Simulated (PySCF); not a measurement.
## NMR shielding calculation, with input and output: C₄H₃F₃O₂

The run: NMR shielding calculation of C₄H₃F₃O₂. Method and program: GIAO PBE0/pcSseg-1 NMR shielding, non-relativistic, gas phase (PySCF 2.14.0).

The geometry comes from this level: GFN2-xTB. Figures and captions count atoms from 1; the log counts them from 0 in places.

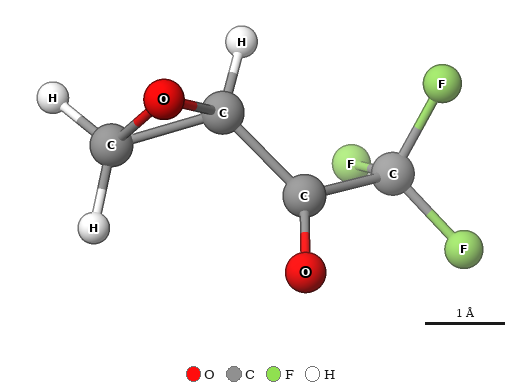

**Figure 1.** The structure as given in the input (ball-and-stick view, seen at a tilt). Bond lengths as drawn: C–C 1.48 to 1.56 Å, C–F 1.33 to 1.35 Å, C–H 1.08 to 1.09 Å and C–O 1.19 to 1.40 Å.

Input file:
```
{"job": {"kind": "nmr", "xc": "PBE0", "basis": "pcSseg-1", "pop": true}, "charge": 0, "multiplicity": 1}
O     -0.089461    -1.852346    -0.388689
C      0.293154    -0.758968    -0.100487
C     -0.497283     0.323110     0.545815
C     -1.904112     0.509643     0.117819
O     -1.582085    -0.071442     1.329467
C      1.750175    -0.298678    -0.414937
F      2.454616    -1.223651    -1.051526
F      2.408019     0.025015     0.706825
F      1.731843     0.804649    -1.184045
H      0.061979     1.184131     0.900705
H     -2.317145     1.511620     0.151769
H     -2.308501    -0.153769    -0.638744
```

The first line tells a small driver script what to run in PySCF; the rest is the geometry in Å.

Launch command:
```bash
OMP_NUM_THREADS=1 python <driver script> task.json out
```

Output:
```
coarse grid: 11640 points
cycle   1  E = -603.1031860940  dE =  1.871e+00  |g| = 1.261e+00  |ddm| = 3.234e+00
cycle   2  E = -602.1946414963  dE =  9.085e-01  |g| = 2.597e+00  |ddm| = 2.820e+00
cycle   3  E = -603.3756561022  dE = -1.181e+00  |g| = 2.813e-01  |ddm| = 2.200e+00
cycle   4  E = -603.3857860088  dE = -1.013e-02  |g| = 1.574e-01  |ddm| = 3.024e-01
cycle   5  E = -603.3898691161  dE = -4.083e-03  |g| = 2.322e-02  |ddm| = 1.204e-01
cycle   6  E = -603.3899519881  dE = -8.287e-05  |g| = 1.119e-02  |ddm| = 2.296e-02
cycle   7  E = -603.3899737037  dE = -2.172e-05  |g| = 1.941e-03  |ddm| = 7.824e-03
cycle   8  E = -603.3899743294  dE = -6.257e-07  |g| = 6.641e-04  |ddm| = 2.468e-03
final grid: 118176 points
cycle   9  E = -603.4844385816  dE = -3.256e-05  |g| = 1.388e-02  |ddm| = 2.450e-02
cycle  10  E = -603.4843450362  dE =  9.355e-05  |g| = 2.672e-02  |ddm| = 2.581e-02
cycle  11  E = -603.4844717533  dE = -1.267e-04  |g| = 2.359e-03  |ddm| = 1.878e-02
cycle  12  E = -603.4844727445  dE = -9.912e-07  |g| = 3.909e-04  |ddm| = 1.791e-03
cycle  13  E = -603.4844727643  dE = -1.978e-08  |g| = 2.071e-04  |ddm| = 4.519e-04
cycle  14  E = -603.4844727725  dE = -8.266e-09  |g| = 3.846e-05  |ddm| = 1.795e-04
cycle  15  E = -603.4844727727  dE = -2.178e-10  |g| = 1.204e-05  |ddm| = 3.502e-05
```

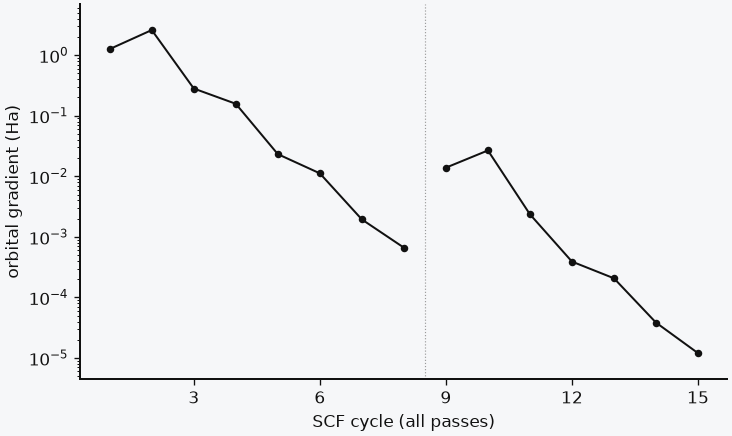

**Figure 2.** Convergence of the self-consistent field: orbital gradient against the SCF cycle. The dotted line marks the change from a coarse to the final integration grid. The first 8 cycles use a coarse grid, the final grid takes over at cycle 9, and the field converges after 15 cycles in all.

```
converged SCF energy = -603.4844727727

GIAO shielding tensors (ppm)
atom      isotropic    diamagn.    paramagn.     s11        s22        s33       span
  0 O     -312.761     397.414    -710.174   -902.604   -436.509    400.831   1303.436
  1 C       -9.910     248.550    -258.460   -111.143     -0.454     81.867    193.011
  2 C      139.634     251.570    -111.936     92.198    136.993    189.711     97.513
  3 C      134.973     251.385    -116.412     92.255    138.528    174.135     81.880
  4 O      284.861     394.027    -109.166    123.169    340.842    390.572    267.403
  5 C       61.465     246.367    -184.902     46.573     55.175     82.648     36.076
  6 F      278.396     467.900    -189.504    201.562    289.202    344.424    142.863
  7 F      259.006     473.408    -214.402    174.088    259.936    342.994    168.907
  8 F      258.697     475.015    -216.317    172.910    257.417    345.765    172.855
  9 H       28.097      30.671      -2.574     21.754     28.819     33.719     11.965
 10 H       28.688      28.965      -0.278     23.891     25.267     36.904     13.013
 11 H       28.728      29.689      -0.961     23.842     26.885     35.457     11.615
```

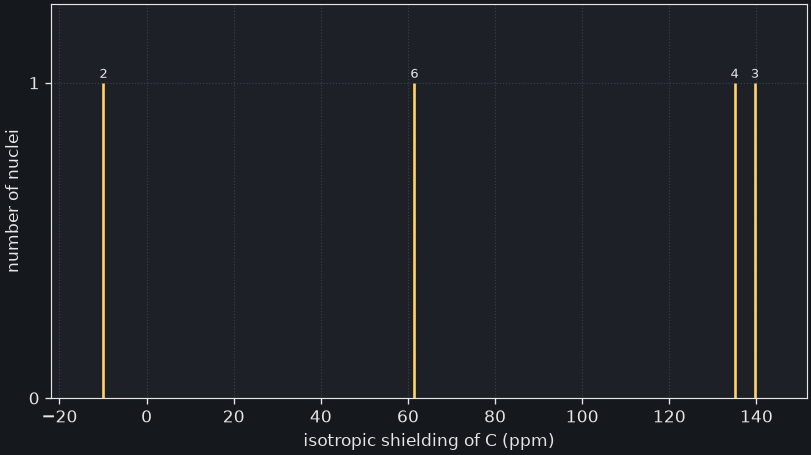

**Figure 3.** Isotropic shieldings of the carbon nuclei in this fixed geometry, labelled by atom number; shielding grows to the right, so chemical shift grows to the left. The least shielded is C2 (−9.9 ppm), the most shielded C3 (139.6 ppm).

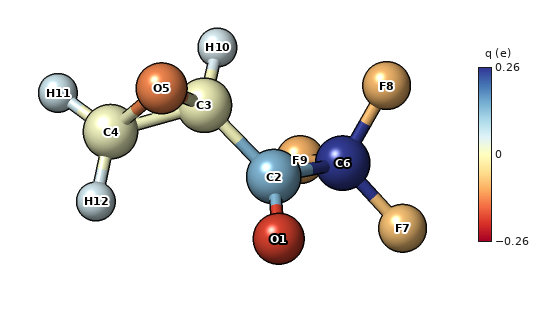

**Figure 4.** Hirshfeld charges, as the colour of each atom (ball-and-stick view, seen at a tilt; atoms are numbered from 1 in the order of the input). By element: O −0.19 to −0.13, C 0.00 to +0.25, F −0.09 to −0.08 and H +0.05 to +0.06 e.

Results in brief:

```tsv
quantity	value
outcome	converged
total energy	−603.484473 hartree
HOMO	−8.44 eV
LUMO	−2.15 eV
dipole moment	2.91 D
isotropic shielding, O	−312.8 to 284.9 ppm
isotropic shielding, C	−9.9 to 139.6 ppm
isotropic shielding, F	258.7 to 278.4 ppm
isotropic shielding, H	28.1 to 28.7 ppm
hardware	1 CPU thread, shared host
wall time	16 s
peak memory	0.77 GiB
```

Settings chosen away from the usual ones: PBE0/pcSseg-1.

Hardware used: one thread of Arm Neoverse V2. The machine was shared with other jobs.
